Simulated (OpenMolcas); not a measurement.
**[CF3]− (SMILES F[C-](F)F): a chain of runs**

Wanted: the energy (UHF/STO-3G), then a single-point energy (CASSCF(2,2)/STO-3G), then a single-point energy (CASPT2(2,2)/STO-3G), then the energy (SC-NEVPT2(2,2)/STO-3G), then a single-point energy (MRCI(2,2)/STO-3G) of [CF3]−. 

The calculation is run with OpenMolcas 26.06.

3 further runs of the same task are left out: 2 that didn't finish, 1 set aside as unsound or not needed.

**1. The structure to begin with**

[CF3]−: 4 atoms, total charge -1, spin state singlet. SMILES: `F[C-](F)F`. The C2–F4 distance was set to 2.484 Å, away from the relaxed value. At this shape a bond of the SMILES string is far longer than usual.

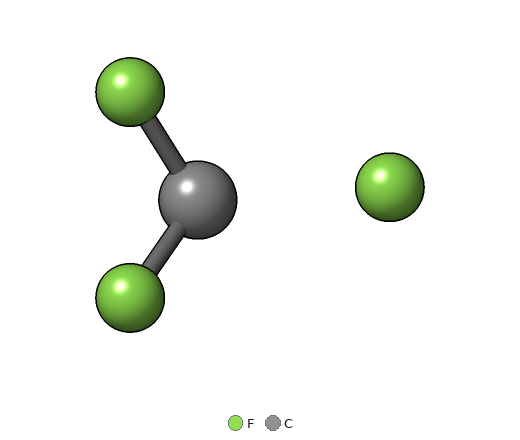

Viewed from a chosen angle; fluorine green, carbon grey.

**2. A single-point energy at UHF/STO-3G (run 1)**

Contents of coord.xyz:

```xyz
4

F     -1.736159    -0.858666     0.078921
C     -0.580759    -0.997966    -0.734479
F      0.156141    -1.931866     0.040721
F      0.618700     1.096100    -0.144200
```

Contents of step1.inp:

```
&GATEWAY
  BasLib=$CurrDir
  Coord=coord.xyz
  Basis=STO-3G
  Group=NoSym

&SEWARD

&SCF
  UHF
  Charge=-1
  Scramble=0.25
  PrOrbitals=1 1
```

The basis set STO-3G is read from a file made from the Basis Set Exchange's data (not shown).

Started as:

```sh
export MOLCAS_MEM=1860
pymolcas step1.inp > step1.log
```

The program printed:

```text
--- Start Module: gateway ---
[...]
--- Stop Module: gateway /rc=_RC_ALL_IS_WELL_ ---
--- Start Module: seward ---
[...]
      Basis functions           20
--- Stop Module: seward /rc=_RC_ALL_IS_WELL_ ---
--- Start Module: scf ---
[...]
       Convergence after  26 Iterations
[...]
::    Total SCF energy                               -331.1995250886
[...]
      Total spin, S                                     0.5926984437
[...]
      Total electronic charge=   34.000000
      Total            charge=   -1.000000
[...]
      Dipole Moment (debye):
      Origin of the operator (angstrom)=   -0.3657   -0.6401   -0.1345
                   X=  1.0308E+00               Y=  1.7615E+00               Z=  1.5885E+00           Total=  2.5862E+00
      Center of Charge (angstrom)
[...]
--- Stop Module: scf /rc=_RC_ALL_IS_WELL_ ---
[...]
```

Wall time 1.9 s (1 thread of Arm Neoverse V2, shared host); peak memory 0.37 GiB.

**3. A single-point energy at CASSCF(2,2)/STO-3G (run 2)**

coord.xyz is that of step 2.

Contents of step2.inp:

```
>>> EXPORT MOLCAS_PRINT=2
&GATEWAY
BasLib=$CurrDir
Coord=coord.xyz
Basis=STO-3G
Group=NoSym
&SEWARD
&RASSCF
FileOrb=$CurrDir/step1.UnaOrb
Spin=1
Nactel=2 0 0
Inactive=16
Ras2=2
OrbListing=Nothing
OrbAppear=Compact
```

The basis set STO-3G is read from a file made from the Basis Set Exchange's data (not shown).

Started as:

```sh
export MOLCAS_MEM=1860
pymolcas step2.inp > step2.log
```

The program printed:

```text
--- Start Module: gateway ---
[...]
--- Stop Module: gateway /rc=_RC_ALL_IS_WELL_ ---
--- Start Module: seward ---
[...]
      Basis functions           20
--- Stop Module: seward /rc=_RC_ALL_IS_WELL_ ---
--- Start Module: rasscf ---
[...]
      Number of active orbitals                  2
[...]
      Spin quantum number                      0.0
[...]
      Active orbitals                            2
[...]
      Number of CSFs                             3
[...]
      Number of root(s) required                 1
[...]
      Convergence after 15 iterations
[...]
      printout of CI-coefficients larger than  0.05 for root  1
      energy=    -331.207253
      conf/sym  11     Coeff  Weight
             1  20  -0.85462 0.73037
             3  02   0.51926 0.26963
      Natural orbitals and occupation numbers for root  1
      sym 1:   1.460747   0.539253
      ************************************************************************************************************************
      *                                                    Final results                                                     *
[...]
::    RASSCF root number  1 Total energy:   -331.20725265
[...]
      Total electronic charge=   34.000000
      Total            charge=   -1.000000
[...]
      Dipole Moment (debye):
      Origin of the operator (angstrom)=   -0.3657   -0.6401   -0.1345
                   X=  8.6456E-01               Y=  1.4687E+00               Z=  1.5794E+00           Total=  2.3235E+00
      Center of Charge (angstrom)
[...]
--- Stop Module: rasscf /rc=_RC_ALL_IS_WELL_ ---
[...]
```

It took 1.6 s on 1 thread of Arm Neoverse V2, shared host; peak memory 0.37 GiB.

**4. A single-point energy at CASPT2(2,2)/STO-3G (run 3)**

coord.xyz is that of step 3.

Contents of step3.inp:

```
&GATEWAY
BASLIB=$CurrDir
COORD=coord.xyz
BASIS=STO-3G
GROUP=NoSym
&SEWARD
&RASSCF
FILEORB=$CurrDir/step2.RasOrb
SPIN=1
NACTEL=2 0 0
INACTIVE=16
RAS2=2
ORBLISTING=Nothing
ORBAPPEAR=Compact
&CASPT2
IMAGINARY=0.1
FROZEN=4
```

The basis set STO-3G is read from a file made from the Basis Set Exchange's data (not shown).

Started as:

```sh
export MOLCAS_MEM=1860
pymolcas step3.inp > step3.log
```

The program printed:

```text
--- Start Module: gateway ---
[...]
--- Stop Module: gateway /rc=_RC_ALL_IS_WELL_ ---
[...]
      Basis functions           20
[...]
--- Start Module: rasscf ---
[...]
      Number of active orbitals                  2
[...]
      Spin quantum number                      0.0
[...]
      Active orbitals                            2
[...]
      Number of CSFs                             3
[...]
      Number of root(s) required                 1
[...]
      Convergence after  4 iterations
[...]
      printout of CI-coefficients larger than  0.05 for root  1
      energy=    -331.207253
      conf/sym  11     Coeff  Weight
             1  20  -0.85462 0.73037
             3  02   0.51926 0.26963
      Natural orbitals and occupation numbers for root  1
      sym 1:   1.460746   0.539254
      ************************************************************************************************************************
      *                                                    Final results                                                     *
[...]
::    RASSCF root number  1 Total energy:   -331.20725265
[...]
      Total electronic charge=   34.000000
      Total            charge=   -1.000000
[...]
      Dipole Moment (debye):
      Origin of the operator (angstrom)=   -0.3657   -0.6401   -0.1345
                   X=  8.6457E-01               Y=  1.4687E+00               Z=  1.5794E+00           Total=  2.3236E+00
      Center of Charge (angstrom)
[...]
--- Stop Module: rasscf /rc=_RC_ALL_IS_WELL_ ---
--- Start Module: caspt2 ---
[...]
      E2 (Variational):          -0.0588492335
      Total energy:            -331.2661018863
[...]
      Reference weight:           0.97269
[...]
::    CASPT2 Root  1     Total energy:   -331.26610189
[...]
--- Stop Module: caspt2 /rc=_RC_ALL_IS_WELL_ ---
[...]
```

Wall time 1.6 s (1 thread of Arm Neoverse V2, shared host); peak memory 0.37 GiB.

**5. The energy at SC-NEVPT2(2,2)/STO-3G (run 4)**

coord.xyz is that of step 4.

Contents of step4.input:

```
* CF3 NEVPT2

&GATEWAY
 BasLib=$CurrDir
 Coord=coord.xyz
 Basis=STO-3G
 Group=NoSym

&SEWARD

&RASSCF
 FileOrb=$CurrDir/step2.RasOrb
 Spin=1
 Nactel=2 0 0
 Inactive=16
 Ras2=2
 OrbListing=Nothing
 OrbAppear=Compact

&CASPT2
 SC-NEVPT2
 Frozen=4
```

The basis set STO-3G is read from a file made from the Basis Set Exchange's data (not shown).

Started as:

```sh
export MOLCAS_MEM=1860
pymolcas step4.input > step4.log
```

The program printed:

```text
--- Start Module: gateway ---
[...]
--- Stop Module: gateway /rc=_RC_ALL_IS_WELL_ ---
[...]
      Basis functions           20
[...]
--- Start Module: rasscf ---
[...]
      Number of active orbitals                  2
[...]
      Spin quantum number                      0.0
[...]
      Active orbitals                            2
[...]
      Number of CSFs                             3
[...]
      Number of root(s) required                 1
[...]
      Convergence after  4 iterations
[...]
      printout of CI-coefficients larger than  0.05 for root  1
      energy=    -331.207253
      conf/sym  11     Coeff  Weight
             1  20  -0.85462 0.73037
             3  02   0.51926 0.26963
      Natural orbitals and occupation numbers for root  1
      sym 1:   1.460746   0.539254
      ************************************************************************************************************************
      *                                                    Final results                                                     *
[...]
::    RASSCF root number  1 Total energy:   -331.20725265
[...]
      Total electronic charge=   34.000000
      Total            charge=   -1.000000
[...]
      Dipole Moment (debye):
      Origin of the operator (angstrom)=   -0.3657   -0.6401   -0.1345
                   X=  8.6457E-01               Y=  1.4687E+00               Z=  1.5794E+00           Total=  2.3236E+00
      Center of Charge (angstrom)
[...]
--- Stop Module: rasscf /rc=_RC_ALL_IS_WELL_ ---
--- Start Module: caspt2 ---
[...]
      E2 (Variational):          -0.0570292706
[...]
      E2 (Variational):          -0.0569633097
      Total energy:            -331.2642159625
[...]
      Reference weight:           0.97486
[...]
::    SC-NEVPT2 Root  1     Total energy:   -331.26421596
[...]
--- Stop Module: caspt2 /rc=_RC_ALL_IS_WELL_ ---
[...]
```

Run time: 1.5 s. Hardware: 1 thread of Arm Neoverse V2, shared host; peak memory 0.37 GiB.

**6. A single-point energy at MRCI(2,2)/STO-3G (run 5)**

coord.xyz is that of step 5.

Contents of step5.inp:

```
&GATEWAY
  BasLib=$CurrDir
  Coord=coord.xyz
  Basis=STO-3G
  Group=NoSym

&SEWARD

&RASSCF
  FileOrb=$CurrDir/step2.RasOrb
  Spin=1
  Nactel=2 0 0
  Inactive=16
  Ras2=2
  OrbListing=Nothing
  OrbAppear=Compact

&MOTRA
  LumOrb
  Frozen=4

&GUGA
  Electrons=26
  Spin=1
  Inactive=12
  Active=2
  CIAll=1

&MRCI
  SDCI
```

The basis set STO-3G is read from a file made from the Basis Set Exchange's data (not shown).

Started as:

```sh
export MOLCAS_MEM=1860
pymolcas step5.inp > step5.log
```

The program printed:

```text
--- Start Module: gateway ---
[...]
--- Stop Module: gateway /rc=_RC_ALL_IS_WELL_ ---
[...]
      Basis functions           20
[...]
      Number of active orbitals                  2
[...]
      Spin quantum number                      0.0
[...]
      Active orbitals                            2
[...]
      Number of CSFs                             3
[...]
      Number of root(s) required                 1
[...]
      Convergence after  4 iterations
[...]
      printout of CI-coefficients larger than  0.05 for root  1
      energy=    -331.207253
      conf/sym  11     Coeff  Weight
             1  20  -0.85462 0.73037
             3  02   0.51926 0.26963
      Natural orbitals and occupation numbers for root  1
      sym 1:   1.460746   0.539254
      ************************************************************************************************************************
      *                                                    Final results                                                     *
[...]
::    RASSCF root number  1 Total energy:   -331.20725265
[...]
      Dipole Moment (debye):
      Origin of the operator (angstrom)=   -0.3657   -0.6401   -0.1345
                   X=  8.6457E-01               Y=  1.4687E+00               Z=  1.5794E+00           Total=  2.3236E+00
      Center of Charge (angstrom)
[...]
--- Start Module: guga ---
[...]
--- Stop Module: guga /rc=_RC_ALL_IS_WELL_ ---
[...]
       (But an ACPF correction will be computed)
       USE THE DEFAULT ACPF G-VALUE GFAC=   7.6923076923076927E-002
[...]
                      CI ENERGY:  -331.28132015
[...]
                ACPF CORRECTION:    -0.00346841
[...]
      Total electronic charge=   34.000000
      Total            charge=   -1.000000
[...]
     ACPF CORRECTION:     -0.00346841
[...]
  CI State   1     Total energy:   -331.28132015     QDav:     -0.00377217     QACPF:     -0.00346841
[...]
```

Wall time 2 s (1 thread of Arm Neoverse V2, shared host); peak memory 0.37 GiB.

**7. Results**

| quantity | value |
| --- | --- |
| run 1, UHF/STO-3G: total energy | -331.19953 Eh |
| run 1, UHF/STO-3G: HOMO energy | 4.01 eV |
| run 1, UHF/STO-3G: LUMO energy | 15.83 eV |
| run 1, UHF/STO-3G: HOMO–LUMO gap (to an unbound level, set by the basis) | 11.82 eV |
| run 1, UHF/STO-3G: ⟨S²⟩ | 0.944 |
| run 2, CASSCF(2,2)/STO-3G: total energy | -331.20725 Eh |
| run 3, CASPT2(2,2)/STO-3G: total energy | -331.26610 Eh |
| run 4, SC-NEVPT2(2,2)/STO-3G: total energy | -331.26422 Eh |
| run 5, MRCI(2,2)/STO-3G: total energy | -331.28132 Eh |

⟨S²⟩ (run 1, UHF/STO-3G) is 0.94 where a pure singlet has 0.00: the reference is spin-contaminated. The HOMO (run 1, UHF/STO-3G) lies at positive energy, 4.01 eV: the electron is unbound at this level or held by a compact basis; values depend on the basis. Mulliken charges (run 4, SC-NEVPT2(2,2)/STO-3G) of the CASSCF density run from -0.33 on F3 to -0.08 on F4; they depend strongly on the basis. Mulliken charges (run 5, MRCI(2,2)/STO-3G) of the CASSCF density run from -0.33 on F3 to -0.08 on F4.
